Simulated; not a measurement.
# Cl3H2InO: two geometries relaxed

Are the two ends of the reaction (exchange4) separate minima, and which lies lower? Each is relaxed from a guess. Meant to form: In1–Cl6, H5–O2; to break: In1–O2, H5–Cl6. The start is a guess near the saddle point, from which both ends are pulled out.

All numbers below are computed with an electronic-structure code (RKS BHLYP-D4/def2-SVP).

**1. The system as given**

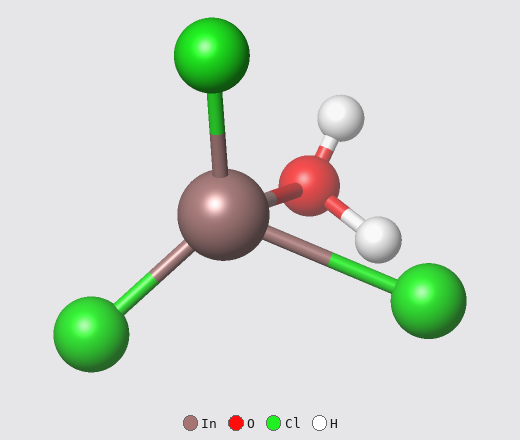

Start, viewed from a chosen angle; indium brown, oxygen red, chlorine green, hydrogen white.

Structure file:

```xyz
7

In   -0.3115   -1.0002    0.2117
O    -0.3871    1.4043   -0.1375
Cl   -1.9110   -2.0660   -1.0282
Cl    0.1172   -1.3570    2.4410
H     0.6585    1.1093   -0.7938
Cl    1.9030   -0.0230   -1.2916
H    -0.0691    1.9326    0.5984
```

**2. Pulling towards end A**

Springs on the bonds that form and break draw the guess towards this end; the thresholds are loose.

input.yaml reads:

```yaml
crystal:
  periodic: [false, false, false]
  atoms:
    - { symbol: In, position_ang: [-0.3115, -1.0002, 0.2117] }
    - { symbol: O, position_ang: [-0.3871, 1.4043, -0.1375] }
    - { symbol: Cl, position_ang: [-1.911, -2.066, -1.0282] }
    - { symbol: Cl, position_ang: [0.1172, -1.357, 2.441] }
    - { symbol: H, position_ang: [0.6585, 1.1093, -0.7938] }
    - { symbol: Cl, position_ang: [1.903, -0.023, -1.2916] }
    - { symbol: H, position_ang: [-0.0691, 1.9326, 0.5984] }
basis:
  gaussian: { orbitals: def2-SVP }
hamiltonian:
  xc: { name: BHLYP }
  dispersion: d4
relax:
  f_tol: 0.15
  max_steps: 25
  restrain:
    - { distance: [0, 5], at: 3.74, k: 30.0 }
    - { distance: [4, 1], at: 2.27, k: 30.0 }
    - { distance: [0, 1], at: 2.08, k: 30.0 }
    - { distance: [4, 5], at: 1.33, k: 30.0 }
```

Launch:

```bash
$ dft run input.yaml --threads 2 --pin off --max-ram 3072MiB --backend cpu --events-out ev --progress --plain --runs-dir out
```

Output, cut to the lines that bear on the results:

```text
Warning: RAYON_NUM_THREADS=2 ignored (pool sized by the plan → 2); use --threads N
[...]
Functional definition: BHLYP
[...]
1123 factors; integrals over basis functions are off by at most 3.1e-4 eV
[...]
mean field -44808.04832742 eV, -1646.6654040466 hartree, gradient 3.2e-5 eV, S^2 0.000000; 0 other end points of the search recorded, 0 dependent functions left out
[...]
reference -44808.04851033 eV, -1646.6654107685 hartree; 41, 41 occupied and 63, 63 virtual orbitals, 1123 factors
relax step   1: F+E_penalty+E_count = -44808.35500593 eV  Δ(F+E_penalty+E_count) = +0.000e0 eV  max|allowed force component| = 2.890e0 eV/Å  E_restraint = 31.47218766 eV  max|allowed force component, restraints' pulls added| = 3.130e1 eV/Å  Δτ_max = 0.0000 Å  (26 SCF iters, accepted)
[...]
relax step   7: F+E_penalty+E_count = -44808.27534351 eV  Δ(F+E_penalty+E_count) = -4.744e-2 eV  max|allowed force component| = 1.190e0 eV/Å  E_restraint = 0.02589823 eV  max|allowed force component, restraints' pulls added| = 8.484e-1 eV/Å  Δτ_max = 0.0965 Å  (28 SCF iters, accepted)
[...]
relax step   8: F+E_penalty+E_count = -44808.30021486 eV  Δ(F+E_penalty+E_count) = -2.487e-2 eV  max|allowed force component| = 1.058e0 eV/Å  E_restraint = 0.02842201 eV  max|allowed force component, restraints' pulls added| = 1.012e-1 eV/Å  Δτ_max = 0.0779 Å  (29 SCF iters, accepted)
  distance In 0 - Cl 5 = 3.7330 Å
  distance H 4 - O 1 = 2.2634 Å
  distance In 0 - O 1 = 2.0433 Å
  distance H 4 - Cl 5 = 1.3087 Å
1125 factors; integrals over basis functions are off by at most 3.0e-4 eV
mean field -44808.01389984 eV, -1646.6641388564 hartree, gradient 1.6e-5 eV, S^2 0.000000; 1 other end points of the search recorded, 0 dependent functions left out
[...]
reference -44808.01408980 eV, -1646.6641458374 hartree; 41, 41 occupied and 63, 63 virtual orbitals, 1125 factors
Total energy: -44808.30040482 eV, -1646.6746677203 hartree
Atom 0 at    -0.776276    -0.729346     0.496798 Å, force     0.243411     1.018086    -0.441341 eV/Å
Atom 1 at    -0.601139     1.245579     0.002928 Å, force     0.093142    -1.057614     0.175119 eV/Å
Atom 2 at    -1.933233    -2.102564    -0.962420 Å, force     0.026594     0.005045     0.038716 eV/Å
Atom 3 at     0.103159    -1.456410     2.517816 Å, force    -0.019209    -0.006817    -0.001551 eV/Å
Atom 4 at     1.253208     1.076244    -1.283871 Å, force     0.321929    -0.421616    -0.011259 eV/Å
Atom 5 at     2.217815     0.223511    -1.518750 Å, force    -0.665293     0.371847     0.225290 eV/Å
Atom 6 at    -0.263533     1.742986     0.747498 Å, force    -0.000575     0.091068     0.015026 eV/Å
Dipole moment:    -0.086141     0.308421     0.267592 e Å
```

Run time: 25 s. Hardware: 2 threads of Arm Neoverse V2, shared host; peak memory 0.27 GiB.

Relaxation path:

```csv
step,energy from step 1 (eV),largest force component (eV/Å)
1,0.0000,2.8901
2,0.7432,3.1504
3,0.6086,3.4620
4,0.2510,2.3488
5,0.1271,1.6804
6x,0.1468,2.1652
7,0.0797,1.1904
8,0.0548,1.0576
```

Step 1 is the start. 1 step was tried and not accepted (marked x). Energies and forces in the table leave out the springs, which the log lists apart; the run stops on the force with the springs' pull added.

After: Bond lengths: In1–O2 2.043 Å, In1–Cl3 2.314 Å, In1–Cl4 2.321 Å, H5–Cl6 1.309 Å, O2–H7 0.957 Å. Angles: In1–O2–H7 110.2°, O2–In1–Cl3 117.7°, O2–In1–Cl4 118.7°, Cl3–In1–Cl4 123.6°.

Pairs that crossed the distance rule for bonds on the way: came closer H5–Cl6; moved apart In1–Cl6.

**3. Relaxing end A**

It starts where the restrained run ended.

input.yaml reads:

```yaml
crystal:
  periodic: [false, false, false]
  atoms:
    - { symbol: In, position_ang: [-0.776276, -0.729346, 0.496798] }
    - { symbol: O, position_ang: [-0.601139, 1.245579, 0.002928] }
    - { symbol: Cl, position_ang: [-1.933233, -2.102564, -0.96242] }
    - { symbol: Cl, position_ang: [0.103159, -1.45641, 2.517816] }
    - { symbol: H, position_ang: [1.253208, 1.076244, -1.283871] }
    - { symbol: Cl, position_ang: [2.217815, 0.223511, -1.51875] }
    - { symbol: H, position_ang: [-0.263533, 1.742986, 0.747498] }
basis:
  gaussian: { orbitals: def2-SVP }
hamiltonian:
  xc: { name: BHLYP }
  dispersion: d4
relax:
  f_tol: 0.03
  max_steps: 50
```

Launch:

```bash
$ dft run input.yaml --threads 2 --pin off --max-ram 3072MiB --backend cpu --events-out ev --progress --plain --runs-dir out
```

Output, cut to the lines that bear on the results:

```text
Warning: RAYON_NUM_THREADS=2 ignored (pool sized by the plan → 2); use --threads N
[...]
Functional definition: BHLYP
[...]
1122 factors; integrals over basis functions are off by at most 3.5e-4 eV
[...]
mean field -44808.01391475 eV, -1646.6641394042 hartree, gradient 5.6e-5 eV, S^2 0.000000; 0 other end points of the search recorded, 0 dependent functions left out
[...]
reference -44808.01410532 eV, -1646.6641464077 hartree; 41, 41 occupied and 63, 63 virtual orbitals, 1122 factors
relax step   1: F+E_penalty+E_count = -44808.30022974 eV  Δ(F+E_penalty+E_count) = +0.000e0 eV  max|allowed force component| = 1.058e0 eV/Å  Δτ_max = 0.0000 Å  (26 SCF iters, accepted)
[...]
relax step   5: F+E_penalty+E_count = -44808.61505358 eV  Δ(F+E_penalty+E_count) = +8.334e-3 eV  max|allowed force component| = 1.080e0 eV/Å  Δτ_max = 0.1687 Å  (29 SCF iters, rejected (line search))
[...]
mean field -44809.79546460 eV, -1646.7296101538 hartree, gradient 1.2e-5 eV, S^2 0.000000; 1 other end points of the search recorded, 0 dependent functions left out
[...]
reference -44809.79564611 eV, -1646.7296168240 hartree; 41, 41 occupied and 63, 63 virtual orbitals, 1126 factors
Total energy: -44810.12024110 eV, -1646.7415454701 hartree
Atom 0 at    -0.009772    -0.987877    -0.060795 Å, force     0.002688    -0.000236     0.000548 eV/Å
Atom 1 at    -0.302049     1.278140    -0.076869 Å, force    -0.004595    -0.007473     0.001137 eV/Å
Atom 2 at    -1.911308    -1.884731    -1.057259 Å, force    -0.002528    -0.000268    -0.002484 eV/Å
Atom 3 at     0.181768    -1.013172     2.275301 Å, force    -0.000257     0.002142    -0.000020 eV/Å
Atom 4 at     0.407371     1.708457    -0.561234 Å, force     0.000938     0.006792    -0.004015 eV/Å
Atom 5 at     1.951533    -0.753805    -1.326372 Å, force     0.001247    -0.002173     0.000394 eV/Å
Atom 6 at    -0.317543     1.652988     0.807226 Å, force     0.002506     0.001217     0.004441 eV/Å
Dipole moment:     0.069463     0.928631     0.099829 e Å
```

It took 50 s on 2 threads of Arm Neoverse V2, shared host; peak memory 0.26 GiB.

The steps of the relaxation:

```csv
step,energy from step 1 (eV),largest force component (eV/Å)
1,0.0000,1.0577
2,-0.1342,0.4288
3,-0.2370,0.6811
4,-0.3232,0.2542
5x,-0.3148,1.0798
6,-0.3527,0.2333
7,-0.3838,0.6161
8,-0.5004,0.8055
9,-0.9553,1.5177
10,-1.4884,1.1071
11,-1.6453,2.6992
12,-1.7743,0.8352
13,-1.7937,0.5141
14,-1.7994,0.3127
15,-1.8157,0.3236
16,-1.8181,0.2735
17,-1.8198,0.0075
```

Step 1 is the start. 1 step was tried and not accepted (marked x).

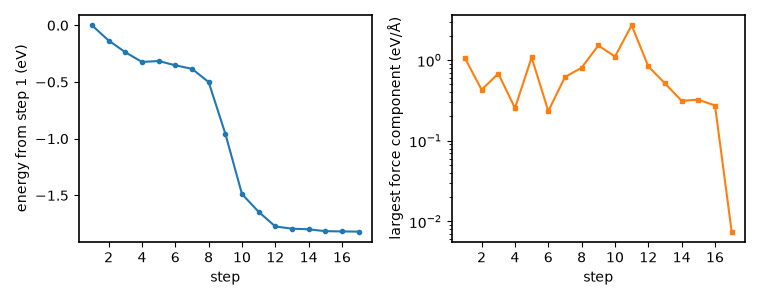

How energy and force went from step to step.

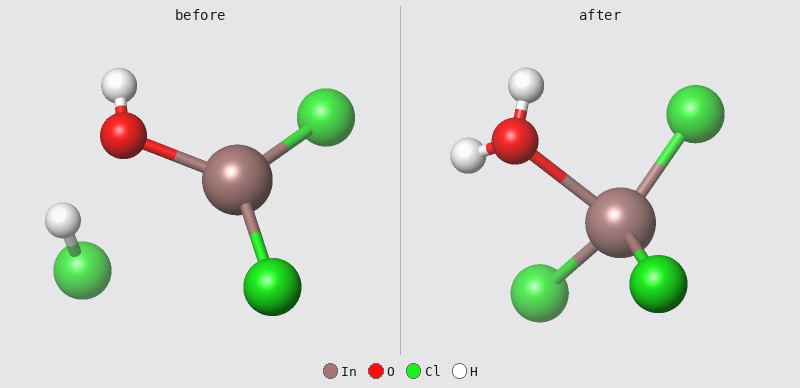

The structure before (left) and after (right), drawn at the same scale.

After: Bond lengths: In1–O2 2.285 Å, In1–Cl3 2.327 Å, In1–Cl4 2.344 Å, O2–H5 0.961 Å, In1–Cl6 2.346 Å, O2–H7 0.960 Å. Angles: In1–O2–H5 110.7°, In1–O2–H7 112.5°, H5–O2–H7 107.5°, O2–In1–Cl3 105.9°, O2–In1–Cl4 91.6°, O2–In1–Cl6 90.2°, Cl3–In1–Cl4 119.3°, Cl3–In1–Cl6 119.4°, Cl4–In1–Cl6 118.1°.

Pairs that crossed the distance rule for bonds on the way: came closer In1–Cl6, O2–H5; moved apart H5–Cl6.

(Part 1 of 2 ends here.)
